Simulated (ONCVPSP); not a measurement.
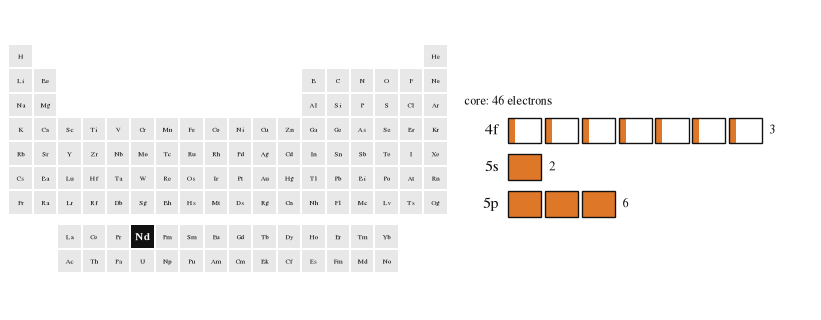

Left, the place of neodymium in the periodic table; right, the valence shells of the reference configuration: a box for each of the 2l + 1 orbitals, shaded by the share of the shell that is filled, with the electron count at the right.

## Run report: Nd, pseudopotential generation (part 1 of 2)

- system: neodymium (Nd, Z = 60), core [Kr] 4d10, reference valence 4f3 5s2 5p6 (an ion of charge +3), valence charge 14.
- method: ONCV potential, revPBE, fully relativistic, made with ONCVPSP 4.0.1

Input:
```
# ATOM AND REFERENCE CONFIGURATION
# atsym  z   nc   nv     iexc    psfile
  Nd 60.00    9    3  -102130      upf
#
#   n    l    f
    1    0    2.00
    2    0    2.00
    2    1    6.00
    3    0    2.00
    3    1    6.00
    3    2   10.00
    4    0    2.00
    4    1    6.00
    4    2   10.00
    4    3    3.00
    5    0    2.00
    5    1    6.00
#
# PSEUDOPOTENTIAL AND OPTIMIZATION
# lmax
    3
#
#   l,   rc,      ep,       ncon, nbas, qcut
    0    2.10    0.00    3    8    5.30
    1    2.10    0.00    4    8    8.30
    2    2.20    0.32    4    7    4.90
    3    1.65    0.00    4    9   12.50
#
# LOCAL POTENTIAL
# lloc, lpopt,  rc(5),   dvloc0
    4    5    1.45    4.00
#
# VANDERBILT-KLEINMAN-BYLANDER PROJECTORs
# l, nproj, debl
    0    1    0.80
    1    1    2.60
    2    2    2.30
    3    2    1.70
#
# MODEL CORE CHARGE
# icmod, fcfact, rcfact
    0    0.00    0.00
#
# LOG DERIVATIVE ANALYSIS
# epsh1, epsh2, depsh
   -4.00    5.00    0.02
#
# OUTPUT GRID
# rlmax, drl
    6.00    0.01
#
# TEST CONFIGURATIONS
# ncnf
    4
# nvcnf
#   n    l    f
    4
    4    3    4.00
    5    0    2.00
    5    1    6.00
    6    0    2.00
#
    4
    4    3    4.00
    5    0    2.00
    5    1    6.00
    6    0    1.00
#
    3
    4    3    4.00
    5    0    2.00
    5    1    6.00
#
    4
    4    3    4.00
    5    0    2.00
    5    1    6.00
    6    0    1.50
#
```

Command:
```bash
oncvpspr.x < Nd.dat > Nd.out
```

The program's output (extracts):
```
ONCVPSP  (Optimized Norm-Conservinng Vanderbilt PSeudopotential)
relativistic version 4.0.1

#   n    l    f        energy (Ha)
    1    0    2.00    -1.5947280D+03
    2    0    2.00    -2.5876765D+02
    2    1    6.00    -2.2572363D+02    -2.4483316D+02
    3    0    2.00    -5.7052120D+01
    3    1    6.00    -4.7294338D+01    -5.1109068D+01
    3    2   10.00    -3.6135257D+01    -3.6959536D+01
    4    0    2.00    -1.2252808D+01
    4    1    6.00    -9.1769268D+00    -1.0007911D+01
    4    2   10.00    -5.3396653D+00    -5.4873435D+00
    4    3    3.00    -1.1205929D+00    -1.1375908D+00
    5    0    2.00    -2.4742768D+00
    5    1    6.00    -1.7261542D+00    -1.8502743D+00

Reference configufation results
  iterations    22
  all-electron total energy (Ha)   -9.62872870D+03

Begin loop to  construct optimized pseudo wave functions
and semi-local pseudopoentials for all angular momenta

Calculating optimized projector #   1

 for l=   0

    Fraction of norm inside rc  0.915070
    Optimizing pswf for qcut=   5.30 a_B^-1,  ecut=  14.03 Ha
    Residual kinetic energy error=  7.78D-06 Ha

    Energy error per electron        Cutoff
         Ha          eV             Ha
         0.01000     0.27211        7.64
         0.00100     0.02721       10.19
         0.00010     0.00272       12.00
         0.00001     0.00027       14.50

Calculating optimized projector #   1

 for l=   1

    Fraction of norm inside rc  0.802295
    Optimizing pswf for qcut=   8.29 a_B^-1,  ecut=  34.38 Ha
    Residual kinetic energy error=  9.04D-09 Ha

    Energy error per electron        Cutoff
         Ha          eV             Ha
         0.01000     0.27211       12.55
         0.00100     0.02721       17.54
         0.00010     0.00272       21.57
         0.00001     0.00027       24.98

Calculating optimized projector #   1

 for l=   1

    Fraction of norm inside rc  0.840669
    Optimizing pswf for qcut=   8.29 a_B^-1,  ecut=  34.38 Ha
    Residual kinetic energy error=  1.03D-08 Ha

    Energy error per electron        Cutoff
         Ha          eV             Ha
         0.01000     0.27211       12.54
         0.00100     0.02721       17.76
         0.00010     0.00272       21.81
         0.00001     0.00027       25.22

WARNING wellstate: moderately localized bound state found for n= 5 l=  2
WARNING scattering state with energy  0.05000000
WARNING will be used for the first projector

   Wellstate for l =  2  n =  7 kap= -3
     eigenvalue =   0.0500
     asymptotic potential =   0.5500
     half-point radius =  7.3646

   Wellstate for l =  2  n =  8 kap= -3
     eigenvalue =   2.3500
     asymptotic potential =   2.8500
     half-point radius =  4.1227

Calculating optimized projector #   1

 for l=   2

    Fraction of norm inside rc  0.073010
    Optimizing pswf for qcut=   4.91 a_B^-1,  ecut=  12.04 Ha
    Residual kinetic energy error=  1.44D-05 Ha

    Energy error per electron        Cutoff
         Ha          eV             Ha
         0.01000     0.27211        4.95
         0.00100     0.02721        6.86
         0.00010     0.00272        8.69
         0.00001     0.00027       15.82

Calculating optimized projector #   2

 for l=   2

    Fraction of norm inside rc  0.073017
    Optimizing pswf for qcut=   4.91 a_B^-1,  ecut=  12.04 Ha
    Residual kinetic energy error=  1.20D-04 Ha

    Energy error per electron        Cutoff
         Ha          eV             Ha
         0.01000     0.27211        7.10
         0.00100     0.02721        8.75
         0.00010     0.00272       14.35
         0.00001     0.00027       41.18

   Wellstate for l =  2  n =  5 kap=  2
     eigenvalue =   0.3200

   Wellstate for l =  2  n =  8 kap=  2
     eigenvalue =   1.4109

Calculating optimized projector #   1

 for l=   2

    Fraction of norm inside rc  0.533343
    Optimizing pswf for qcut=   4.91 a_B^-1,  ecut=  12.04 Ha
    Residual kinetic energy error=  8.46D-06 Ha

    Energy error per electron        Cutoff
         Ha          eV             Ha
         0.01000     0.27211        5.54
         0.00100     0.02721        7.27
         0.00010     0.00272        8.81
         0.00001     0.00027       10.89

Calculating optimized projector #   2

 for l=   2

    Fraction of norm inside rc  0.074757
    Optimizing pswf for qcut=   4.91 a_B^-1,  ecut=  12.04 Ha
    Residual kinetic energy error=  8.87D-05 Ha

    Energy error per electron        Cutoff
         Ha          eV             Ha
         0.01000     0.27211        7.26
         0.00100     0.02721        8.95
         0.00010     0.00272       12.11
         0.00001     0.00027       38.69

   Wellstate for l =  3  n =  6 kap= -4
     eigenvalue =   0.5794
     asymptotic potential =   1.0794
     half-point radius =  4.1533

Calculating optimized projector #   1

 for l=   3

    Fraction of norm inside rc  0.896922
    Optimizing pswf for qcut=  12.50 a_B^-1,  ecut=  78.10 Ha
    Residual kinetic energy error=  2.37D-08 Ha

    Energy error per electron        Cutoff
         Ha          eV             Ha
         0.01000     0.27211       48.82
         0.00100     0.02721       56.62
         0.00010     0.00272       62.89
         0.00001     0.00027       67.80

Calculating optimized projector #   2

 for l=   3

    Fraction of norm inside rc  0.061749
    Optimizing pswf for qcut=  12.50 a_B^-1,  ecut=  78.10 Ha
    Residual kinetic energy error=  5.82D-08 Ha

    Energy error per electron        Cutoff
         Ha          eV             Ha
         0.01000     0.27211       44.58
         0.00100     0.02721       54.43
         0.00010     0.00272       62.13
         0.00001     0.00027       67.94

   Wellstate for l =  3  n =  6 kap=  3
     eigenvalue =   0.5624

Calculating optimized projector #   1

 for l=   3

    Fraction of norm inside rc  0.900753
    Optimizing pswf for qcut=  12.50 a_B^-1,  ecut=  78.10 Ha
    Residual kinetic energy error=  2.42D-08 Ha

    Energy error per electron        Cutoff
         Ha          eV             Ha
         0.01000     0.27211       48.92
         0.00100     0.02721       56.69
         0.00010     0.00272       62.95
         0.00001     0.00027       67.85

Calculating optimized projector #   2

 for l=   3

    Fraction of norm inside rc  0.062074
    Optimizing pswf for qcut=  12.50 a_B^-1,  ecut=  78.10 Ha
    Residual kinetic energy error=  6.03D-08 Ha

    Energy error per electron        Cutoff
         Ha          eV             Ha
         0.01000     0.27211       44.67
         0.00100     0.02721       54.51
         0.00010     0.00272       62.19
         0.00001     0.00027       68.00

Construct Vanderbilt / Kleinmman-Bylander projectors

B matrix Hermiticity error, ll=  2  kap= -3
   1   2    6.5248D-05

  Orthonormal projector coefficients  2.4413E+00  7.3503E-01

B matrix Hermiticity error, ll=  2  kap=  2
   1   2    1.6644D-04

  Orthonormal projector coefficients  2.2197E+00  5.4739E-01

B matrix Hermiticity error, ll=  3  kap= -4
   1   2   -2.0036D-04

  Orthonormal projector coefficients -1.6460E+01 -5.4000E+00

B matrix Hermiticity error, ll=  3  kap=  3
   1   2   -2.0312D-04

  Orthonormal projector coefficients -1.6516E+01 -5.4368E+00

 Orthonormal scalar projector coefficients, l =  1
  2.8019E+00  3.2190E-03

 Orthonormal spin-orbit projector coefficients, l =  1
  2.2820E-01 -7.9047E-02

 Orthonormal scalar projector coefficients, l =  2
  2.3500E+00  6.6010E-01  2.5248E-03  6.8024E-05

 Orthonormal spin-orbit projector coefficients, l =  2
  1.4285E-01  3.6199E-02 -1.3668E-02 -1.6753E-03

 Orthonormal scalar projector coefficients, l =  3
 -1.6484E+01 -5.4158E+00 -1.7817E-06 -5.2632E-08

 Orthonormal spin-orbit projector coefficients, l =  3
  1.7963E-02  8.8542E-03 -2.9680E-04 -1.9706E-05

Pseudoatom total energy  -54.738701

Diagnostic tests using Vanderbilt-Kleinman-Bylander pseudopotentials
  relativistic with J = L +/- 1/2 projectors

   l  kap   rcore       rmatch      e in        delta e    norm test   slope test

   0  -1   2.1116340   2.1757478  -2.4742768   0.0000174   1.0000086   1.0000169

   1  -2   2.1116340   2.1757478  -1.7261542  -0.0000047   0.9999952   1.0000087
   1   1   2.1116340   2.1757478  -1.8502743  -0.0000015   0.9999981   1.0000001

   2  -3   2.2019351   2.2687906   0.0500000   0.0000005   1.0001462   1.0001462
   2   2   2.2019351   2.2687906  -0.8891248   0.0000025   1.0000704   1.0000704
   2  -3   2.2019351   2.2687906   2.3500000   0.0000694   1.0002341   1.0002341
   2   2   2.2019351   2.2687906   2.3445931   0.0000723   1.0002119   1.0002119

   3  -4   1.6523477   1.7025166  -1.1205929  -0.0000042   1.0002030   1.0002348
   3   3   1.6523477   1.7025166  -1.1375908   0.0000040   1.0002284   1.0001989
   3  -4   1.6523477   1.7025166   0.5794071   0.0000461   1.0002339   1.0002339
   3   3   1.6523477   1.7025166   0.5776898   0.0000573   1.0002301   1.0002301

Diagnostic tests using Vanderbilt-Kleinman-Bylander pseudopotentials
  relativistic with scalar and spin-orbit non-local projectors

   l  kap   rcore       rmatch      e in        delta e    norm test   slope test

   0  -1   2.1116340   2.1757478  -2.4742768   0.0000174   1.0000086   1.0000169

   1  -2   2.1116340   2.1757478  -1.7261542  -0.0000047   0.9999952   1.0000087
   1   1   2.1116340   2.1757478  -1.8502743  -0.0000015   0.9999981   1.0000001

   2  -3   2.2019351   2.2687906   0.0500000  -0.0000048   1.0001439   1.0001439
   2   2   2.2019351   2.2687906  -0.8891248  -0.0000054   1.0000697   1.0000697
   2  -3   2.2019351   2.2687906   2.3500000   0.0000684   1.0002352   1.0002352
   2   2   2.2019351   2.2687906   2.3445931   0.0000710   1.0002131   1.0002131

   3  -4   1.6523477   1.7025166  -1.1205929  -0.0000039   1.0002030   1.0002351
   3   3   1.6523477   1.7025166  -1.1375908   0.0000042   1.0002284   1.0001992
   3  -4   1.6523477   1.7025166   0.5794071   0.0000461   1.0002338   1.0002338
   3   3   1.6523477   1.7025166   0.5776898   0.0000573   1.0002301   1.0002301

Ghost test for J = L + 1/2

 Testing for bound ghosts
   n   l    E NL Schr. Eq   E Basis Diag.   E Cutoff

   1   0       -2.474259       -2.474271     42.63

   2   1       -1.726159       -1.726149     50.11

   3   2       -0.879328       -0.878761     53.13

   4   3       -1.120597       -1.120380    181.03

 Testing for highly-localized positive-energy ghosts
       l    <radius>/rc     E Basis Diag.   E Cutoff

Ghost test for J = L - 1/2

 Testing for bound ghosts
   n   l    E NL Schr. Eq   E Basis Diag.   E Cutoff

   1   0       -2.474259       -2.474271     42.63

   2   1       -1.850276       -1.850268     50.11

   3   2       -0.891619       -0.891115     53.13

   4   3       -1.137587       -1.137384    181.03

 Testing for highly-localized positive-energy ghosts
       l    <radius>/rc     E Basis Diag.   E Cutoff

Test configuration 0

   n   l kap    f        eae           eps        diff
   1   0  -1  2.0000-1594.72795734
   2   0  -1  2.0000 -258.76765396
   2   1  -2  4.0000 -225.72362972
   2   1   1  2.0000 -244.83316132
   3   0  -1  2.0000  -57.05212015
   3   1  -2  4.0000  -47.29433807
   3   1   1  2.0000  -51.10906847
   3   2  -3  6.0000  -36.13525699
   3   2   2  4.0000  -36.95953576
   4   0  -1  2.0000  -12.25280834
   4   1  -2  4.0000   -9.17692684
   4   1   1  2.0000  -10.00791124
   4   2  -3  6.0000   -5.33966532
   4   2   2  4.0000   -5.48734352
   4   3  -4  1.7143   -1.12059290   -1.12059706   -4.16E-06
   4   3   3  1.2857   -1.13759082   -1.13758685    3.97E-06
   5   0  -1  2.0000   -2.47427684   -2.47425941    1.74E-05
   5   1  -2  4.0000   -1.72615420   -1.72615890   -4.70E-06
   5   1   1  2.0000   -1.85027426   -1.85027571   -1.45E-06

    Total energies and differences
      AE_ref= -9.62872870E+03  AE_tst= -9.62872870E+03  dif=  0.00E+00
      PS_ref= -5.47387015E+01  PS_tst= -5.47387015E+01  dif=  1.28E-13
      PSP excitation error= -1.28E-13

Test configuration 1

psatom_r: WARNING lschvkbb convergence error n,l,kap,iter=   4   3  -4

2
ea(ii),et,emin,emax -7.484681E-02 -6.736213E-02 -6.736213E-02 -6.736213E-02

psatom_r: WARNING lschvkbb convergence error n,l,kap,iter=   4   3  -4

3
ea(ii),et,emin,emax -7.484681E-02 -6.736213E-02 -6.736213E-02 -6.736213E-02

psatom_r: WARNING lschvkbb convergence error n,l,kap,iter=   1   0  -1

3
ea(ii),et,emin,emax -1.478089E+00 -1.330280E+00 -1.330280E+00 -1.330280E+00

psatom_r: WARNING lschvkbb convergence error n,l,kap,iter=   2   1  -2

3
ea(ii),et,emin,emax -7.821191E-01 -7.039072E-01 -7.039072E-01 -7.039072E-01

psatom_r: WARNING lschvkbb convergence error n,l,kap,iter=   2   0  -1

3
ea(ii),et,emin,emax -1.468604E-01 -1.321744E-01 -1.321744E-01 -1.321744E-01
run_config_r: WARNING for fully non-local PS atom,
 WARNING no output for configuration 2

Test configuration 2
```

(Continued in part 2.) Outcome of the run: generated, with a spurious state above the valence levels.

Cost: the ONCVPSP run behind this needed 9.8 s of wall time on one thread (processor not recorded).
